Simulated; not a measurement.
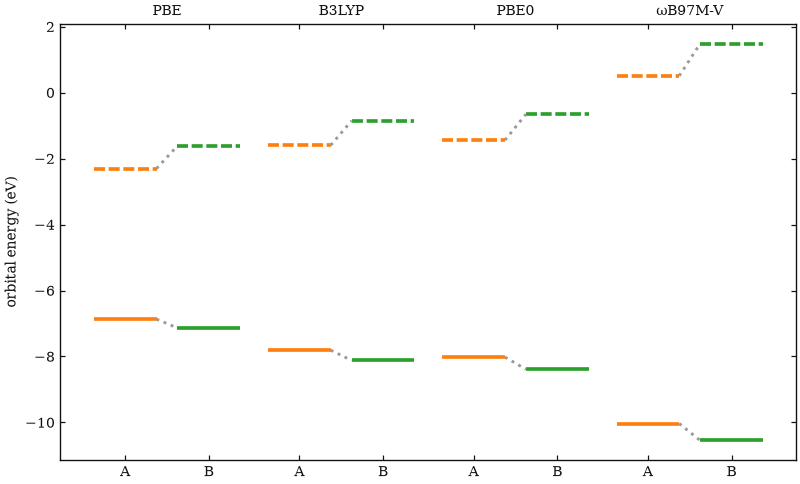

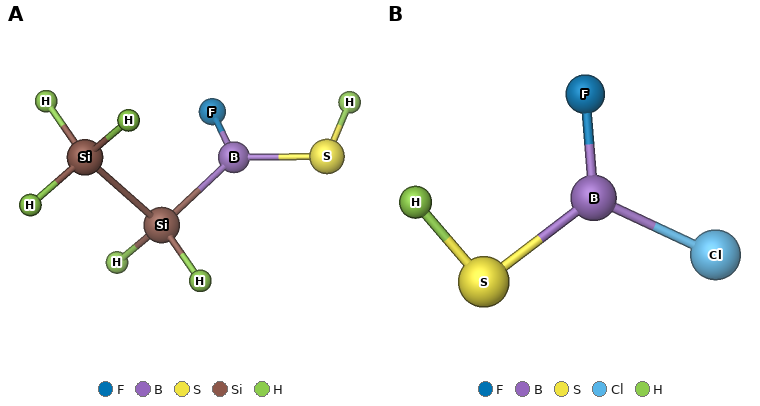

One change: A, BSi₂H₆SF (SMILES FB(S)[SiH2][SiH3]), becomes B, BHSClF (SMILES FB(S)Cl). Si₂H₅ on B is replaced by Cl. HOMO (solid) and LUMO (dashed) computed in def2-TZVPP at PBE0-D4/def2-TZVP geometries, both minima by their frequencies, gas phase. Empty levels above zero depend strongly on the basis.

What does the change do to HOMO and LUMO?

PBE: the HOMO falls by 0.27 eV, the LUMO rises by 0.69 eV, and the separation goes from 4.57 to 5.52 eV. B3LYP: the HOMO falls by 0.31 eV, the LUMO rises by 0.74 eV, and the separation goes from 6.21 to 7.27 eV. PBE0: the HOMO falls by 0.37 eV, the LUMO rises by 0.78 eV, and the separation goes from 6.58 to 7.73 eV. ωB97M-V: the HOMO falls by 0.51 eV, the LUMO rises by 0.98 eV, and the separation goes from 10.54 to 12.03 eV.

Do the functionals agree on the effect?

They agree on the direction for both levels; the HOMO shift lies between −0.51 and −0.27 eV and the LUMO shift between 0.69 and 0.98 eV, while the separations themselves differ by up to 6.5 eV between functionals.

Known limits of this run: one conformer of each flexible molecule.
